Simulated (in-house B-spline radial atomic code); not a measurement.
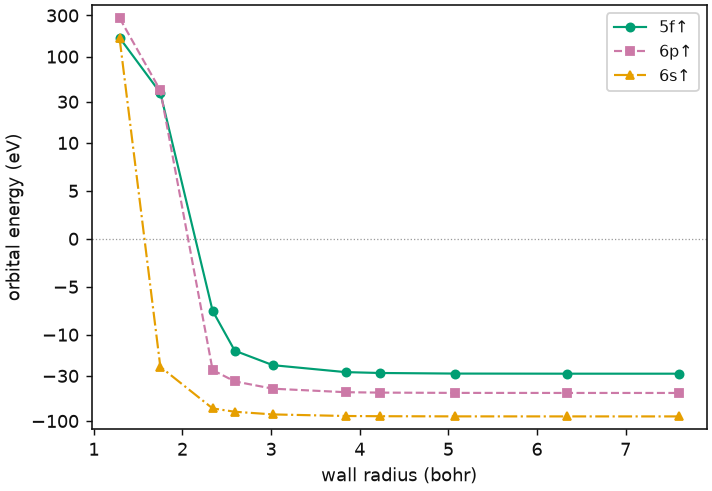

The mendelevium ion Md²⁺; electrons: [Rn] 5f13 (high spin). It is put inside a hard spherical wall of varying radius. Level of theory: scalar-relativistic (spin-free one-electron X2C) Hartree-Fock, spin-polarised, average of configuration, Fermi nucleus, hard spherical wall, basis-set limit. Computed with an in-house B-spline radial code. The plot shows the outer orbital energies (spin up), on a scale that is linear within ±10 eV and logarithmic beyond.

Question: How do the levels move, and do any cross?

Answer: The levels rise as the wall closes in: 5f↑ goes from −28.3 eV at 7.6 bohr to 165.4 eV at 1.29 bohr and passes zero between 2.34 and 1.75 bohr. On compression 5f↑ drops below 6p↑ between 2.34 and 1.75 bohr; the level of higher l rises less. The fastest to rise is 6p↑ (by 327.0 eV), the slowest 5f↑ (by 193.7 eV): the wall presses hardest on the most extended orbitals.

Cost: 10 timed runs behind this took 0.24 to 0.39 s of wall time each (median 0.32 s), on one thread (processor not recorded).
